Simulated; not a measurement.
A series of calculations on BSiNH5

Part 1: Relaxation

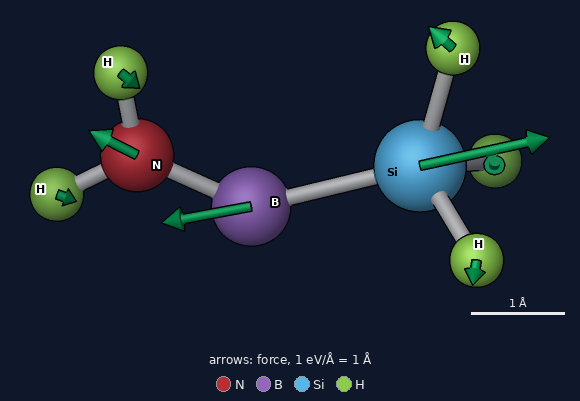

Starting geometry of BSiNH₅ (multiplicity 2) with the computed forces as green arrows. The picture is a ball-and-stick view, seen at a tilt.

The run was meant to prepare an end point of a later path (torsion) calculation, from a guessed geometry; whether the relaxed structure still is that end point isn't judged here.

Computed with UKS BHLYP-D4/def2-SVP.

The input:
```yaml
crystal:
  periodic: [false, false, false]
  atoms:
    - { symbol: "N", position_ang: [-0.7597, 0.43675, -1.55152] }
    - { symbol: B, position_ang: [-0.77536, -0.03005, -0.2688] }
    - { symbol: Si, position_ang: [0.48634, -0.33556, 1.14607] }
    - { symbol: H, position_ang: [-1.57661, 0.51802, -2.14216] }
    - { symbol: H, position_ang: [0.0684, 0.75053, -2.04868] }
    - { symbol: H, position_ang: [0.14318, 0.46279, 2.33932] }
    - { symbol: H, position_ang: [1.93418, -0.05133, 0.96081] }
    - { symbol: H, position_ang: [0.47956, -1.75115, 1.56496] }
magnetization:
  spin_polarized: true
  initial_magnetization: 1
basis:
  gaussian: { orbitals: def2-SVP }
hamiltonian:
  xc: { name: BHLYP }
  dispersion: d4
relax:
  f_tol: 0.015
  max_steps: 40
output:
  orbitals: {}
```

Launched with:
```bash
dft run input.yaml --threads 1 --pin off --max-ram 2048MiB --backend cpu --events-out ev --progress --plain --runs-dir out
```

> Is this structure relaxed? If not, where do the atoms go?

It isn't relaxed: the largest force vector, on Si3, is 1.48 eV/Å. The final displacements follow the starting forces only in part (cosine between the two patterns 0.43). The atom that moves furthest after the best rigid fit is H7 (0.14 Å). By element the largest moves are H 0.14 Å, B 0.06 Å, Si 0.04 Å, N 0.01 Å. Among the contacts that change: B2–Si3 1.920 → 1.994 Å, Si3–H6 1.476 → 1.485 Å, Si3–H7 1.487 → 1.494 Å, N1–H5 1.016 → 1.010 Å. Bond angles that change, for instance: B2–Si3–H7 121.2° → 114.9°, H6–Si3–H7 102.9° → 107.3°, N1–B2–Si3 137.7° → 134.0°. Over 5 accepted moves (6 points after the start) the energy falls by 7.52 kJ/mol. The largest force component goes from 1.1 to 0.01 eV/Å. The line search rejected the trial step at point 3 of the run, counted from 0.

Part 2: Relaxation

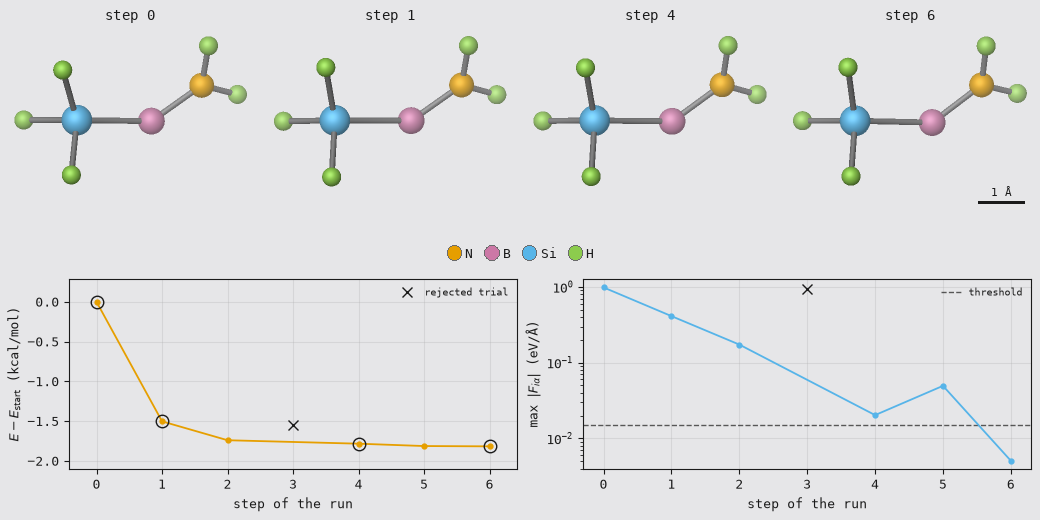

Frames of a relaxation of BSiNH5 (multiplicity 2), marked on the history of the run. Style: ball-and-stick. Shown at a tilt.

The run was meant to prepare an end point of a later path (torsion) calculation, from a guessed geometry; whether the relaxed structure still is that end point isn't judged here.

Level of theory: UKS BHLYP-D4/def2-SVP.

Input
```yaml
crystal:
  periodic: [false, false, false]
  atoms:
    - { symbol: "N", position_ang: [-0.7597, 0.43675, -1.55152] }
    - { symbol: B, position_ang: [-0.77536, -0.03005, -0.2688] }
    - { symbol: Si, position_ang: [-2.06963, -0.69532, 0.98394] }
    - { symbol: H, position_ang: [-1.57661, 0.51802, -2.14216] }
    - { symbol: H, position_ang: [0.0684, 0.75053, -2.04868] }
    - { symbol: H, position_ang: [-1.74602, -2.07648, 1.39218] }
    - { symbol: H, position_ang: [-3.51086, -0.78267, 0.62819] }
    - { symbol: H, position_ang: [-2.08299, 0.11997, 2.2146] }
magnetization:
  spin_polarized: true
  initial_magnetization: 1
basis:
  gaussian: { orbitals: def2-SVP }
hamiltonian:
  xc: { name: BHLYP }
  dispersion: d4
relax:
  f_tol: 0.015
  max_steps: 40
output:
  orbitals: {}
```

Launched with:
```bash
dft run input.yaml --threads 1 --pin off --max-ram 2048MiB --backend cpu --events-out ev --progress --plain --runs-dir out
```

Q: Describe the path.

A: The largest move after the best rigid fit is that of H7, 0.13 Å. By element the largest moves are H 0.13 Å, B 0.05 Å, Si 0.04 Å, N 0.01 Å. Among the contacts that change: B2–Si3 1.920 → 1.994 Å, Si3–H6 1.476 → 1.485 Å, N1–H5 1.016 → 1.007 Å, Si3–H7 1.487 → 1.494 Å. Among the angles between lasting bonds that change: B2–Si3–H7 121.2° → 115.0°, H6–Si3–H7 102.9° → 107.3°, N1–B2–Si3 137.7° → 134.3°. Over 5 accepted moves (6 points after the start) the energy falls by 1.82 kcal/mol. Largest force component: 0.99 eV/Å at the start, 0.0051 eV/Å at the end. The line search rejected the trial step at point 3 of the run, counted from 0. From step 0 to 1: H7 moves most (0.09 Å), energy −1.50 kcal/mol. From step 1 to 4: B2 moves most (0.04 Å), energy −0.28 kcal/mol. From step 4 to 6: H7 moves most (0.06 Å), energy −0.03 kcal/mol.

Part 3: Path

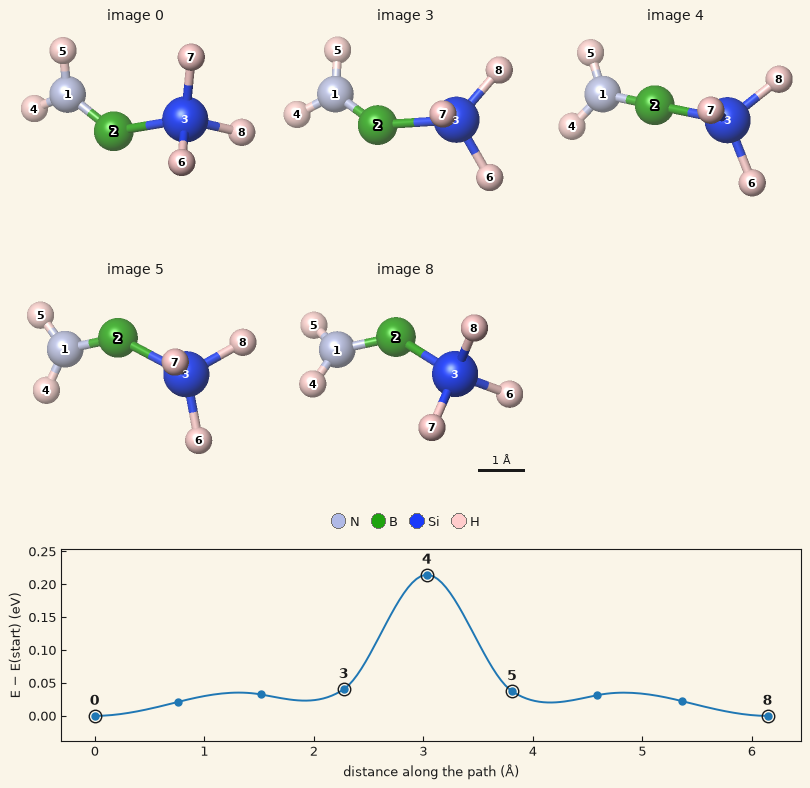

NEB run on BSiNH₅ (multiplicity 2). Images are numbered from 0 (start) to 8 (end). Style: ball-and-stick. Shown at a tilt.

Method: UKS BHLYP-D4/def2-SVP. Settings: 7 movable images; climbing image; force threshold 0.03 eV/Å; iteration limit 60; starting path through a guess of the saddle point.

Describe the mechanism and the energy profile.

The motion is an in-plane inversion: the angle N1–B2–Si3 opens from 134° to 178° on the way and closes on the other side (134° at the end). No bond forms or breaks between the ends. Among the angles between lasting bonds that change up to the highest image: N1–B2–Si3 134.0° → 178.3°, B2–Si3–H7 114.9° → 106.1°. The two ends have the same energy, and the highest point, image 4, lies 0.215 eV above the start. The band converged in 13 iterations. The largest component of the band force went from 27 to 0.016 eV/Å. The climbing image converged on the top of the path. Its vibrational analysis gives one imaginary mode (276i cm⁻¹), as a transition state must have.

Wall times: BHLYP-D4/def2-SVP relaxation (8 atoms), 9.2 s; BHLYP-D4/def2-SVP vibrational analysis, 33 s; BHLYP-D4/def2-SVP path search (8 atoms), 1.7 min. They ran on one thread of AMD EPYC 9R45 (Zen 5). The times give a sense of scale, and aren't a controlled comparison. The hosts were shared with other jobs. The program was a development build.
